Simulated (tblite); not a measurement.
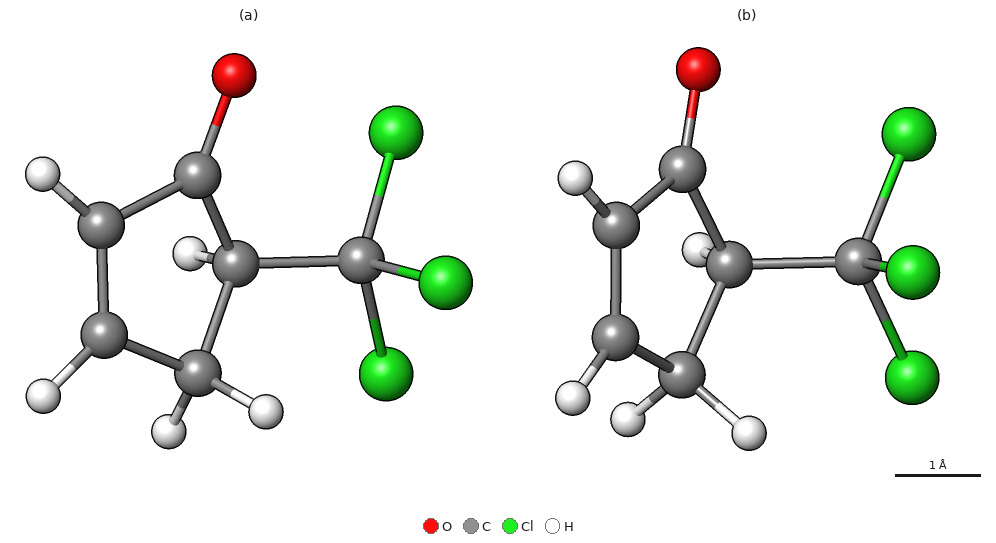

The structure of C$_{6}$H$_{5}$Cl$_{3}$O before (left) and after (right) a relaxation, at one scale.

The picture is a ball-and-stick view, seen at a tilt.

These are results of GFN2-xTB geometry optimisation, gas phase in tblite 0.8.0, not measurements. 

Question: What changed between the two?

Answer: Over 74 geometry steps the energy falls by 10.4 kcal/mol. The largest move after the best rigid fit is that of the O atom, 0.64 Å. Largest moves by element: O 0.64 Å, H 0.61 Å, Cl 0.50 Å, C 0.26 Å. Some distances before and after: C–C 1.473 → 1.551 Å, C–O 1.265 → 1.201 Å, C–C 1.303 → 1.332 Å, C–H 1.118 → 1.091 Å. Bond angles that change, for instance: C–C–Cl 104.9° → 110.2°, H–C–H 112.1° → 107.2°, O–C–C 129.7° → 125.1°. Among other motions, torsion angles change about C–C by about 30°, C–C by about 25°.
